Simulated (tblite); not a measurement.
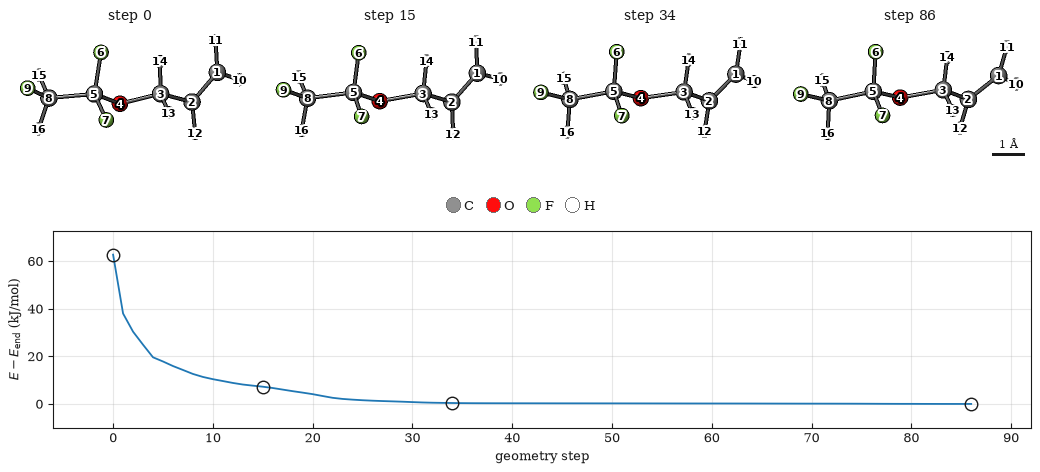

Frames of a relaxation of C$_{5}$H$_{7}$F$_{3}$O, marked on the history of the run. Style: ball-and-stick. Shown at a tilt.

These are results of GFN2-xTB geometry optimisation, gas phase in tblite 0.8.0, not measurements. 

What happens along the run?

Answer. H12 moves most after the best rigid fit: 0.55 Å. Largest moves by element: H 0.55 Å, F 0.40 Å, O 0.30 Å, C 0.17 Å. Some distances before and after: O4–C5 1.424 → 1.338 Å, C8–F9 1.407 → 1.359 Å, C8–H15 1.125 → 1.093 Å, C1–C2 1.347 → 1.319 Å. Bond angles that change, for instance: C3–O4–C5 103.2° → 115.7°, F6–C5–F7 114.3° → 103.6°, C5–C8–H16 115.7° → 108.9°. Over 86 geometry steps the energy falls by 62.8 kJ/mol. From step 0 to 15: F6 moves most (0.24 Å), energy −55.5 kJ/mol. From step 15 to 34: H12 moves most (0.29 Å), energy −6.86 kJ/mol. From step 34 to 86: H11 moves most (0.25 Å), energy −0.39 kJ/mol.

```csv
step,"E − E(0), kJ/mol"
0,0.00
1,-24.75
2,-32.38
3,-37.86
4,-43.15
5,-44.91
6,-46.82
7,-48.47
8,-50.15
9,-51.40
10,-52.35
14,-55.07
18,-57.39
22,-60.18
26,-61.39
30,-61.98
34,-62.36
38,-62.47
42,-62.49
46,-62.50
50,-62.52
54,-62.54
58,-62.56
62,-62.57
66,-62.60
70,-62.62
74,-62.65
78,-62.71
82,-62.74
86,-62.76
```

Run time: the GFN2-xTB geometry optimisation behind this (16 atoms in its input) needed 0.82 s on one thread of Arm Neoverse N1, with a peak memory of 0.18 GiB. The host was shared with other jobs.
